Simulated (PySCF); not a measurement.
## Atomic calculation for Ga²⁰⁺

Ga²⁰⁺, configuration 1s2 2s2 2p6 3s1, multiplicity 2. Computed at this level: unrestricted PBE0, even-tempered 18s11p5d4f, spin-free X2C-1e, Gaussian nucleus (PySCF).

**Input file**
```python
from pyscf import gto, scf, dft, mp, cc
mol = gto.M(atom="Ga 0 0 0", charge=20, spin=1, symmetry="D2h",
            basis=gto.etbs([(0, 18, 1.9, 2.5), (1, 11, 2.4, 2.5), (2, 5, 9.5, 2.7), (3, 4, 14, 2.7)]),
            nucmod="G")
mf = dft.UKS(mol, xc="PBE0").sfx2c1e()
mf.irrep_nelec = {'Ag': (3, 2), 'B1u': (1, 1), 'B2u': (1, 1), 'B3u': (1, 1)}
mf.kernel()
```

The script is an equivalent of what the driver set up; the driver started from orbitals of its own, so the log can be shorter than this script's would be, and it computed the properties (radii, ⟨L²⟩, response) afterwards. It held the occupations shell by shell, which the script's counts by irreducible representation don't always enforce.

Launched within a batch (the task file carries these settings):
```bash
OMP_NUM_THREADS=1 python <driver script> TASK.json OUT
```

**The program's output (extracts)**
```
damping factor = 0
level_shift factor = 0
DIIS = <class 'pyscf.scf.diis.CDIIS'>
diis_start_cycle = 1
diis_space = 10
diis_damp = 0
SCF conv_tol = 1e-09
SCF conv_tol_grad = None
number electrons alpha = 6  beta = 5
XC functionals = PBE0
    C. Adamo and V. Barone.,  J. Chem. Phys. 110, 6158 (1999)
    M. Ernzerhof and G. E. Scuseria.,  J. Chem. Phys. 110, 5029 (1999)
cycle= 1 E= -1713.709654923  delta_E= -0.00368  |g|= 0.00991  |ddm|= 0.02
cycle= 2 E= -1713.70965585421  delta_E= -9.31e-07  |g|= 0.00091  |ddm|= 0.000927
cycle= 3 E= -1713.70965586316  delta_E= -8.95e-09  |g|= 6.99e-05  |ddm|= 2.93e-05
cycle= 4 E= -1713.70965586321  delta_E= -4.73e-11  |g|= 4.8e-07  |ddm|= 3.09e-06
converged SCF energy = -1713.70965586321  <S^2> = 0.75000193  2S+1 = 2.0000019
```

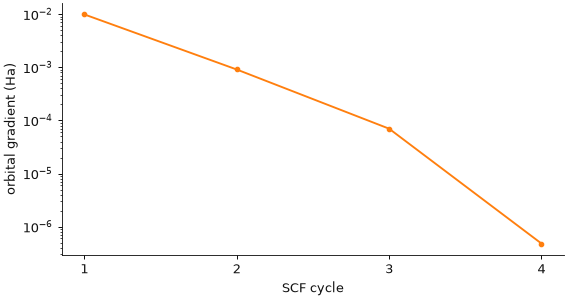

Convergence: orbital gradient against the SCF cycle. The residual falls at every step. It goes from 0.0099 to 4.8×10⁻⁷ in 4 steps.

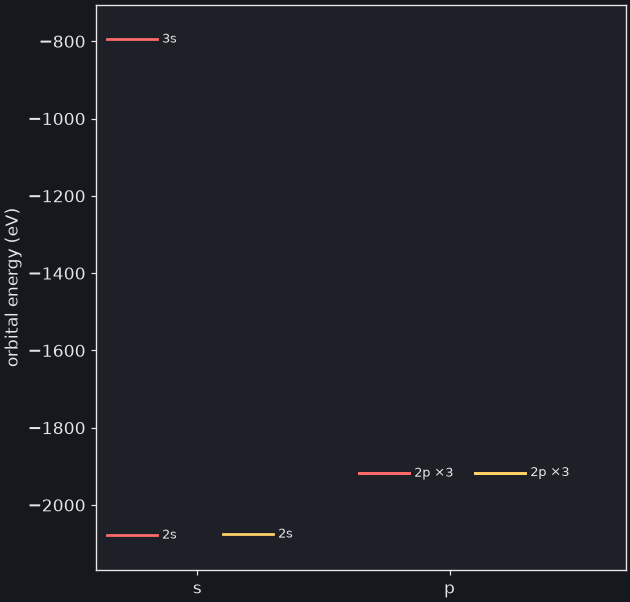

Orbital energies of the mean field, from the top down to −2078 eV, by angular momentum, α spin at the left of each column and β at the right; ×n counts the orbitals under one label. The highest filled orbital is 3s α at −795.0 eV, the lowest empty one s β at −776.8 eV.

**Key numbers**

| quantity | value |
| --- | --- |
| outcome | converged |
| total energy | −1713.7097 hartree |
| ⟨S²⟩ | 0.750 |
| SCF iterations | 4 |
| hardware | 1 thread of Arm Neoverse V2, 23 GiB of memory available, shared host |
| wall time | 0.97 s |
